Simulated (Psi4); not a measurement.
**H4SSi (Si(SH)H3), step by step**

Aim: a geometry optimisation (B3LYP-D4/6-31G*), then vibrational wavenumbers, then the energy (MP2/def2-TZVPP) of H4SSi (Si(SH)H3). 

The calculation is run with Psi4 1.11.

**1. Starting point**

H4SSi: 6 atoms, total charge 0, spin state singlet. As SMILES, `[H][Si]([H])([H])S`. The shape comes from GFN2-xTB, which is rough for such elements, and wasn't checked as a minimum. The run starts from this shape.

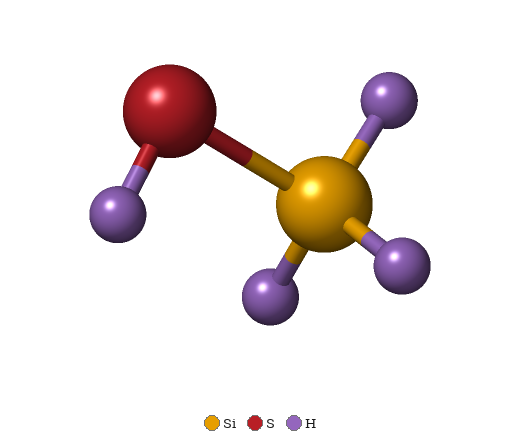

The structure, seen from a chosen angle (silicon amber, sulfur red, hydrogen purple).

**2. A structure relaxation at B3LYP-D4/6-31G(d) (density fitting, Cartesian functions) (run 1)**

The input, h4ssi.xyz:

```xyz
6
H4SSi
Si     0.201210    -0.014540    -0.544580
S      0.253720     0.019820     1.601470
H     -1.056810     0.059910     1.795240
H      1.606010    -0.020690    -0.909950
H     -0.503230     1.180600    -0.990160
H     -0.500900    -1.225100    -0.952020
```

The input, calc.py:

```python
import psi4

psi4.set_memory('1600 MB')
psi4.set_num_threads(1)
psi4.core.set_output_file('run.log', False)

with open('h4ssi.xyz') as f:
    atoms = ''.join(f.readlines()[2:])
m = psi4.geometry('0 1\n' + atoms + '')

options = {'basis': '6-31G*', 'geom_maxiter': 60}
psi4.set_options(options)

e_tot = psi4.optimize("B3LYP-D4", molecule=m)
print(f'B3LYP-D4 energy: {e_tot:.10f} Eh')
print(m.to_string(dtype='xyz', units='Angstrom'))
```

Command:

```
$ python calc.py
```

run.log:

```text
gradient() will perform analytic gradient computation.

   => Loading Basis Set <=

    Name: 6-31G*
    Role: ORBITAL
    Keyword: BASIS

   => B3LYP-D4(BJ,EEQ)ATM: Empirical Dispersion <=

        a1 =       0.408680
        a2 =       4.538071
       alp =      16.000000
        s6 =       1.000000
        s8 =       2.029294
        s9 =       1.000000
        ga =       3.000000
        gc =       2.000000
        wf =       6.000000

[... 200 lines left out ...]
    Final Occupation by Irrep:
[... 330 lines left out ...]
    One-Electron Energy =               -1129.2633137587245074
[... 249 lines left out ...]
    VV10 Nonlocal Energy =                  0.0000000000000000
[... 263 lines left out ...]
 Dipole Z            :          2.8784683           -3.2746680           -0.3961997
[... 367 lines left out ...]
	  Convergence Criteria     1.00e-06 *    3.00e-04 *             o    1.20e-03 *             o
[... 14 lines left out ...]
    Final optimized geometry and variables:
    Molecular point group: c1
    Full point group: C1

    Geometry (in Angstrom), charge = 0, multiplicity = 1:

    SI          -0.018576314603    -0.023034642570    -1.092979823945
    S            0.057077730384     0.022290597453     1.066647656634
    H           -1.280452599458     0.032711827844     1.262509980906
    H            1.400819550903    -0.036869282370    -1.519875781502
    H           -0.703837914012     1.174477026084    -1.645042380608
    H           -0.711580289018    -1.238027817699    -1.594943486806

[set-up sections that repeat, and orbital energies of the middle runs, are left out above]
```

On the terminal:

```text
Some dependencies such as QCElemental have not yet finished migration to pydantic v2. If issues are encountered please downgrade pydantic or upgrade QCElemental as appropriate
	Previous geometry is closer to target in internal coordinates, so using that one.

	Best geometry has RMS(Delta(q)) = 3.17e-09

Optimizer: Optimization complete!
B3LYP-D4 energy: -690.1097366367 Eh
6
0 1 H4SSi
Si                   -0.018576314603    -0.023034642570    -1.092979823945
S                     0.057077730384     0.022290597453     1.066647656634
H                    -1.280452599458     0.032711827844     1.262509980906
H                     1.400819550903    -0.036869282370    -1.519875781502
H                    -0.703837914012     1.174477026084    -1.645042380608
H                    -0.711580289018    -1.238027817699    -1.594943486806
```

Run time: 20 s. Hardware: 1 thread of Intel Xeon Platinum 8375C at 2.90GHz (Ice Lake), shared host; peak memory 0.4 GiB.

Step by step:

```csv
step,energy from the first frame kept (eV),largest force (eV/Å)
0,0.0000,0.8967
1,-0.0705,0.1496
2,-0.0715,0.0529
3,-0.0716,0.0115
4,-0.0716,0.0009
```

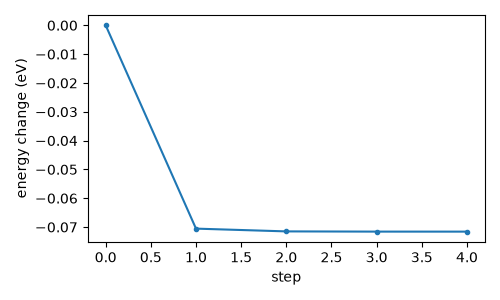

Energy along the run.

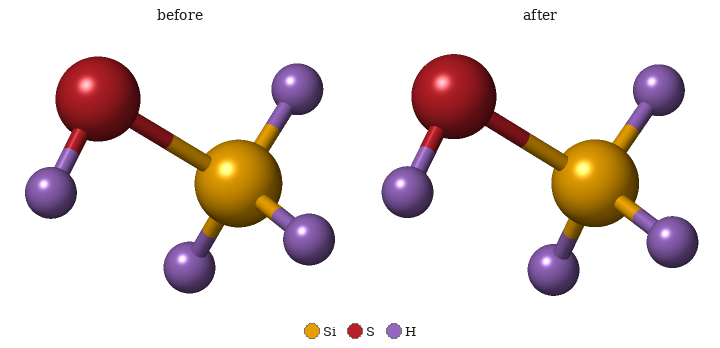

Before and after, at one scale.

After the run. Bond lengths: Si1–S2 2.161 Å, S2–H3 1.352 Å, Si1–H4 1.482 Å, Si1–H5 1.486 Å, Si1–H6 1.486 Å. Angles: Si1–S2–H3 96.3°, S2–Si1–H4 104.7°, S2–Si1–H5 111.7°, S2–Si1–H6 111.8°, H4–Si1–H5 110.0°, H4–Si1–H6 110.0°, H5–Si1–H6 108.6°.

**3. Vibrational wavenumbers at B3LYP-D4/6-31G(d) (density fitting, Cartesian functions) (run 2)**

The input, input.dat:

```
memory 1600 MB

molecule mol {
  0 1
  Si     0.189030    -0.019571    -0.547476
  S      0.264684     0.025754     1.612151
  H     -1.072846     0.036175     1.808014
  H      1.608426    -0.033406    -0.974372
  H     -0.496232     1.177940    -1.099539
  H     -0.503974    -1.234565    -1.049440
  units angstrom
}

set basis 6-31G*
set reference rks
set t 298.15
set rotational_symmetry_number 1

e_tot, wfn = frequency("b3lyp-d4", return_wfn=True)
```

Command:

```
$ psi4 -n 1 input.dat output.dat
```

output.dat:

```text
Psi4 1.11 release

         ----------------------------------------------------------
                                   FINDIF
         ----------------------------------------------------------

[... 863 lines left out ...]
   @DF-RKS iter   7:  -690.10973639871509   -4.12866e-08   8.70008e-07 DIIS
[... 1152 lines left out ...]
  @DF-RKS Final Energy:  -690.10973589487560
[... 1144 lines left out ...]
    VV10 Nonlocal Energy =                  0.0000000000000000
[... 1167 lines left out ...]
    Weights Tolerance      =       1.00E-15
[... 1315 lines left out ...]
    Translational S                         38.387 [cal/(mol K)]      160.610 [J/(mol K)]       0.06117323 [mEh/K] (mol. weight = 63.9803 [u], P = 101325.00 [Pa])
[... 58 lines left out ...]
    Psi4 run time: 0:01:49.94

[set-up sections that repeat, and orbital energies of the middle runs, are left out above]
```

The script printed:

```text
Warning: used thermodynamics relations inappropriate for low-frequency modes: ['198.8699' '503.2814' '548.9152']
```

It took 1.9 min on 1 thread of Intel Xeon Platinum 8375C at 2.90GHz (Ice Lake), shared host; peak memory 0.38 GiB.

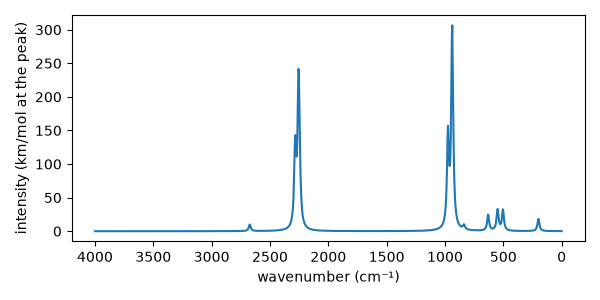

Harmonic infrared spectrum, unscaled, lines broadened by 10 cm⁻¹.

**4. A single-point energy at MP2/def2-TZVPP (density fitting, density fitting for correlation) (run 3)**

The input, job.dat:

```
memory 1600 MB

molecule molecule1 {
  Si
  S 1 2.161427
  H 2 1.351835 1 96.3324
  H 1 1.482267 2 104.74044 3 179.92579
  H 1 1.486065 4 110.00467 2 120.22593
  H 1 1.48608 4 109.97676 5 119.52335
}

set globals {
  basis           def2-TZVPP
  reference       rhf
  num_frozen_docc 10
}

energy('mp2')
```

Command:

```
$ psi4 -i job.dat -o job.out -n 1
```

job.out:

```text
Psi4 1.11 release

    SCF Algorithm Type (re)set to DF.

   => Loading Basis Set <=

    Name: DEF2-TZVPP
    Role: ORBITAL
    Keyword: BASIS

         ---------------------------------------------------------
                                   SCF
                              RHF Reference
                        1 Threads,   1525 MiB Core
         ---------------------------------------------------------

  ==> Geometry <==

    Molecular point group: c1
    Full point group: C1

[... 99 lines left out ...]
   @DF-RHF iter   2:  -688.83234716282152   -3.95860e-02   6.97499e-04 ADIIS/DIIS
[... 6 lines left out ...]
   @DF-RHF iter   9:  -688.83826746222246   -6.84508e-10   4.06944e-08 DIIS
[... 37 lines left out ...]
    Two-Electron Energy =                 352.0805164426798797
[... 63 lines left out ...]
	 Same-Spin Energy          =      -0.0585920561511237 [Eh]
[... 11 lines left out ...]
	 SCS Total Energy          =    -689.1613327811014642 [Eh]
[... 2 lines left out ...]
	total time  =          0 seconds =       0.00 minutes

    Psi4 run time: 0:00:01.60
```

It took 2.9 s on 1 thread of Intel Xeon Platinum 8375C at 2.90GHz (Ice Lake), shared host; peak memory 0.26 GiB.

**5. Outcome**

| quantity | value |
| --- | --- |
| run 1, B3LYP-D4/6-31G*: total energy at the end | -690.10974 Eh |
| run 1, B3LYP-D4/6-31G*: dipole moment | 1.44 D |
| run 1, B3LYP-D4/6-31G*: HOMO energy | -7.11 eV |
| run 1, B3LYP-D4/6-31G*: LUMO energy | -0.08 eV |
| run 1, B3LYP-D4/6-31G*: HOMO–LUMO gap | 7.03 eV |
| run 1, B3LYP-D4/6-31G*: dispersion energy | -15.24 kJ/mol |
| run 2, B3LYP-D4/6-31G*: lowest harmonic wavenumber | 199 cm⁻¹ |
| run 2, B3LYP-D4/6-31G*: highest harmonic wavenumber | 2673 cm⁻¹ |
| run 2, B3LYP-D4/6-31G*: zero-point energy | 89.9 kJ/mol |
| run 2, B3LYP-D4/6-31G*: ideal-gas entropy at 298.15 K (symmetry number 1 as used) | 65.1 cal/(mol K) |
| run 3, MP2/def2-TZVPP: total energy | -689.14981 Eh |
| run 3, MP2/def2-TZVPP: HOMO energy (Hartree–Fock orbitals) | -10.31 eV |
| run 3, MP2/def2-TZVPP: LUMO energy (Hartree–Fock orbitals) | 2.99 eV |
| run 3, MP2/def2-TZVPP: HOMO–LUMO gap (Hartree–Fock orbitals) | 13.30 eV |
| run 3, MP2/def2-TZVPP: correlation energy (10 core orbitals frozen) | -311.5 mEh |

**Reading.** The optimisation (run 1, B3LYP-D4/6-31G*) took 5 steps and changed the energy by -0.072 eV. All 12 modes are real, so the shape is a minimum at this level.
